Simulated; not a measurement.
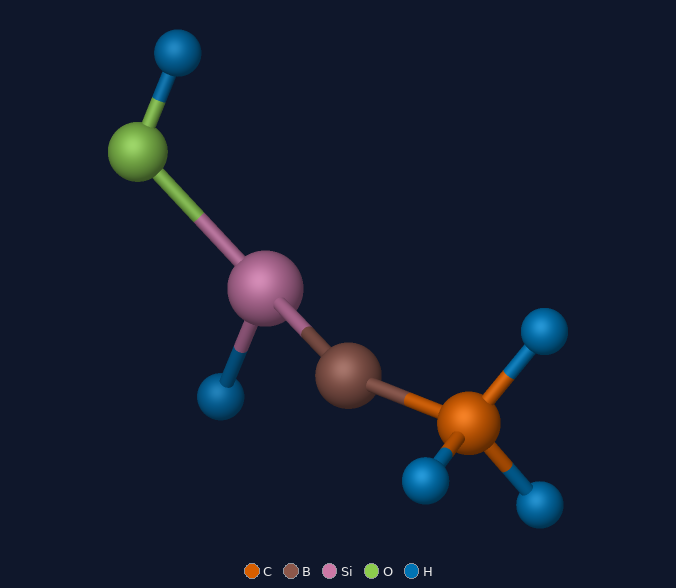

The geometry was computed by an optimisation with PBE0-D4/def2-TZVP. No frequency run is at hand to confirm it as a minimum. Method: RKS PBE0-D4/def2-TZVPP.

Computed properties:

The species is CH5BOSi.
- HOMO energy (Kohn–Sham orbital): −5.17 eV
- LUMO energy (Kohn–Sham orbital): −2.28 eV
- HOMO–LUMO gap: 2.89 eV
- dispersion correction: −13.2 kJ/mol

The PBE0-D4/def2-TZVPP run behind this (9 atoms in its input) took 2.1 s of wall time on 2 threads of Intel Xeon Platinum 8488C. The host was shared, so the time is rough. The program was a development build.
